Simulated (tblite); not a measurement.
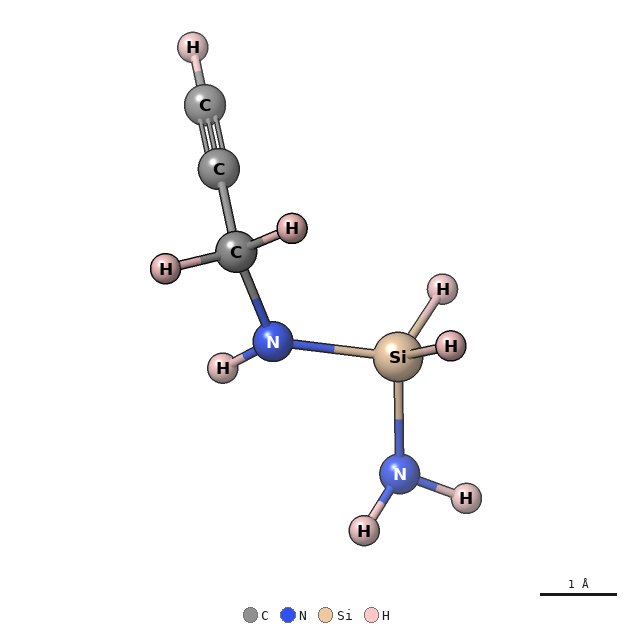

Depth is shown by fading: the farther an atom, the more it takes the colour of the background. The computed structure is the end point of a GFN2-xTB optimisation. A GFN2-xTB frequency run at this geometry shows a minimum. Masses are those of the most abundant isotopes; constants are for the rigid equilibrium geometry.

What kind of rotor is it, and what are its rotational constants in GHz?

An asymmetric top (C1): A = 7.26, B = 1.35, C = 1.27 GHz. Ray's parameter κ is −0.97, close to the prolate limit.

The GFN2-xTB harmonic vibrations run behind this (14 atoms in its input) needed 0.61 s of wall time on one thread of Arm Neoverse N1, with a peak memory of 0.18 GiB. The host was shared, so the time is rough.
